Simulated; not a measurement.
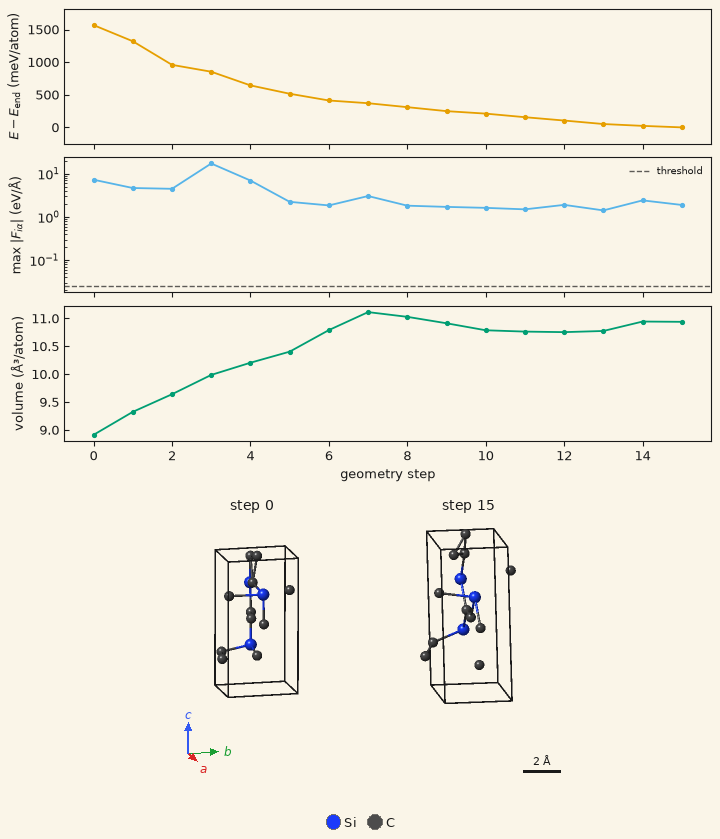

First and last geometry of a relaxation of solid SiC5 (a generated structure, set up in P1) (coarse preliminary run), with the history of the run. The picture is a ball-and-stick view of the cell of the calculation, seen slightly off an axis.

Level of theory: DFT PBE, scalar-relativistic, plane waves, PAW. (plane-wave cutoff 420 eV; k-point mesh 6 × 6 × 4; occupations gaussian; smearing width 0.2 eV; no spin polarisation; cell and atoms relaxed; force threshold 0.025 eV/Å; at most 60 steps)

Did the run converge, and what did it change?

Answer. The run was cut off at its time limit before the relaxation converged, so the last structure is only a point on the way. The atom that moves furthest relative to the cell is a C atom (1.19 Å along [1 −3 2]). By element the largest moves are C 1.19 Å, Si 1.02 Å. Cell: a 3.532 → 4.033 Å (+14.2 %), b 3.946 → 3.791 Å (−3.9 %), c 7.679 → 8.642 Å (+12.5 %), α 89.0° → 91.1°, β 89.5° → 96.4°, γ 88.6° → 89.9°. Volume +22.7 %. Near-neighbour distances that change, for instance: C–Si 2.605 → 4.425 Å, C–C 2.047 → 3.633 Å, C–Si 2.561 → 3.933 Å, C–Si 1.652 → 3.000 Å. New near contacts form: C–C (2.04 → 1.41 Å), C–C (2.06 → 1.37 Å). Near contacts open: C–Si (1.65 → 3.00 Å), C–Si (1.70 → 2.92 Å). Among the angles between lasting bonds that change: C–Si–C 92.9° → 172.1°, Si–C–Si 173.1° → 94.6°, Si–C–C 59.6° → 120.5°. The space group stays P1 (No. 1). After 15 geometry steps the energy has fallen by 1567 meV per atom. Largest force component: 7.3 eV/Å at the start, 1.9 eV/Å at the end. The pressure goes from 26.70 to −3.03 GPa.

Time and hardware: the PBE cell relaxation behind this (12 atoms in its input) was stopped at its time limit after 9.7 min of wall time on one thread of Intel Xeon at 2.7 GHz, with a peak memory of 0.51 GiB. Launch command: `dft run input.yaml --threads 1 --pin off --max-ram 2560MiB --backend cpu --events-out ev --progress --plain --runs-dir out`. The host was shared with other jobs. The program was a development build.
